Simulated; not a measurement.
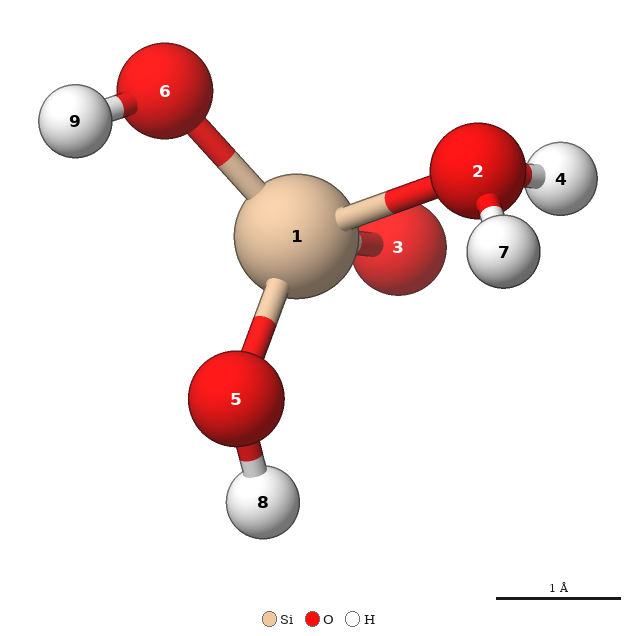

The atoms are numbered. The computed structure is the end point of a PBE0-D4/def2-TZVP optimisation.

> What is the geometry at O2?

O2 has 3 neighbours (Si1 at 1.94, H4 at 0.98, H7 at 0.97 Å); the arrangement is trigonal pyramidal.

> What is the geometry at O5?

O5 has 2 neighbours (Si1 at 1.65, H8 at 0.96 Å); the arrangement is bent.

> How are the neighbours of atom 6 arranged?

O6 has 2 neighbours (Si1 at 1.62, H9 at 0.96 Å); the arrangement is bent.

A run of the PBE0-D4/def2-TZVP calculation behind this (9 atoms in its input) took 23 s (wall time) on 4 threads of Arm Neoverse V2. The host was shared, and the program was a development build.
